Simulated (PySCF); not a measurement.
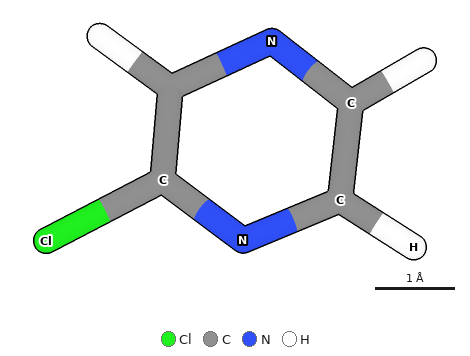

**Figure 1.** The input geometry (stick view, seen at a tilt). Bond lengths as drawn: C–C 1.41 Å, C–Cl 1.67 Å, C–H 1.07 to 1.11 Å and C–N 1.32 to 1.42 Å.

**C4H3ClN2: NMR shielding calculation**

System: C4H3ClN2 (2-chloropyrazine), SMILES Clc1cnccn1.
Method: GIAO B3LYP/pcSseg-1 NMR shielding, non-relativistic, gas phase (PySCF 2.14.0).

The geometry comes from this level: GFN2-xTB, MD frame at 5850 fs, 600 K. Figures and captions count atoms from 1; the log counts them from 0 in places.

## Input
```
{"job": {"kind": "nmr", "xc": "B3LYP", "basis": "pcSseg-1", "pop": false}, "charge": 0, "multiplicity": 1}
Cl     2.680024    -1.033822    -2.656849
C      1.872070    -0.686462    -1.242443
C      2.576052    -0.013498    -0.219425
N      1.868435     0.215914     0.988934
C      0.783688    -0.521402     1.151238
C      0.180094    -1.296890     0.142496
N      0.765718    -1.404973    -1.068795
H      3.345740     0.725395    -0.537169
H      0.279166    -0.249511     2.052499
H     -0.615849    -1.981589     0.502240
```

The first line tells a small driver script what to run in PySCF; the rest is the geometry in Å.

Machine: 1 CPU thread, shared host.

Run as:
```bash
OMP_NUM_THREADS=1 python <driver script> task.json out
```

## Output
```
coarse grid: 9952 points
cycle   1  E = -723.7753992792  dE =  1.177e+00  |g| = 3.555e-01  |ddm| = 3.173e+00
cycle   2  E = -723.7382839661  dE =  3.712e-02  |g| = 5.550e-01  |ddm| = 9.091e-01
cycle   3  E = -723.8042842426  dE = -6.600e-02  |g| = 8.039e-02  |ddm| = 5.188e-01
cycle   4  E = -723.8052717541  dE = -9.875e-04  |g| = 5.219e-02  |ddm| = 1.161e-01
cycle   5  E = -723.8059057002  dE = -6.339e-04  |g| = 1.351e-02  |ddm| = 4.962e-02
cycle   6  E = -723.8059412609  dE = -3.556e-05  |g| = 4.146e-03  |ddm| = 1.352e-02
cycle   7  E = -723.8059442988  dE = -3.038e-06  |g| = 1.844e-03  |ddm| = 5.362e-03
final grid: 94680 points
cycle   8  E = -723.8530603103  dE = -1.765e-05  |g| = 5.058e-03  |ddm| = 1.775e-02
cycle   9  E = -723.8530440657  dE =  1.624e-05  |g| = 9.196e-03  |ddm| = 1.386e-02
cycle  10  E = -723.8530667608  dE = -2.270e-05  |g| = 1.484e-03  |ddm| = 9.476e-03
cycle  11  E = -723.8530673017  dE = -5.409e-07  |g| = 2.842e-04  |ddm| = 1.537e-03
cycle  12  E = -723.8530673164  dE = -1.468e-08  |g| = 1.265e-04  |ddm| = 3.039e-04
cycle  13  E = -723.8530673197  dE = -3.245e-09  |g| = 3.604e-05  |ddm| = 1.225e-04
cycle  14  E = -723.8530673200  dE = -2.919e-10  |g| = 1.762e-05  |ddm| = 5.139e-05
```

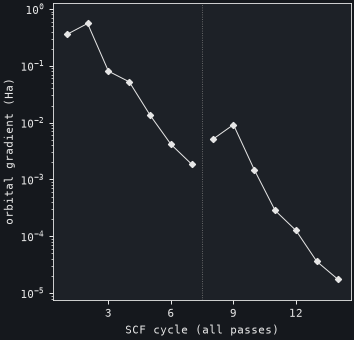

**Figure 2.** Convergence of the self-consistent field: orbital gradient against the SCF cycle. The dotted line marks the change from a coarse to the final integration grid. The first 7 cycles use a coarse grid, the final grid takes over at cycle 8, and the field converges after 14 cycles in all.

```
converged SCF energy = -723.8530673200

GIAO shielding tensors (ppm)
atom      isotropic    diamagn.    paramagn.     s11        s22        s33       span
  0 Cl     659.206    1144.460    -485.254    490.661    554.663    932.292    441.631
  1 C       14.463     248.657    -234.194    -95.361     36.084    102.666    198.027
  2 C       13.110     255.912    -242.803   -108.660     23.608    124.382    233.042
  3 N     -182.537     327.052    -509.589   -553.737   -265.057    271.182    824.918
  4 C       25.450     255.964    -230.514    -91.370     25.517    142.203    233.573
  5 C       27.451     251.794    -224.343    -77.780     22.985    137.147    214.926
  6 N     -119.541     329.225    -448.766   -429.077   -193.134    263.587    692.664
  7 H       22.163      28.076      -5.913     18.986     19.654     27.850      8.864
  8 H       23.014      32.073      -9.059     20.097     22.320     26.626      6.529
  9 H       22.852      29.824      -6.972     20.238     22.556     25.763      5.525
```

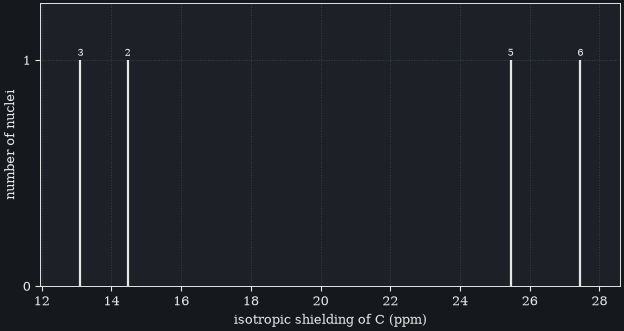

**Figure 3.** Isotropic shieldings of the carbon nuclei in this fixed geometry, labelled by atom number; shielding grows to the right, so chemical shift grows to the left. The least shielded is C3 (13.1 ppm), the most shielded C6 (27.5 ppm).

## Key numbers

```tsv
quantity	value
outcome	converged
total energy	−723.853067 hartree
HOMO	−7.59 eV
LUMO	−2.46 eV
dipole moment	1.28 D
isotropic shielding, Cl	659.2 ppm
isotropic shielding, C	13.1 to 27.5 ppm
isotropic shielding, N	−182.5 to −119.5 ppm
isotropic shielding, H	22.2 to 23.0 ppm
wall time	11 s
peak memory	0.78 GiB
```

Hardware used: one thread of Arm Neoverse V1. The machine was shared with other jobs.
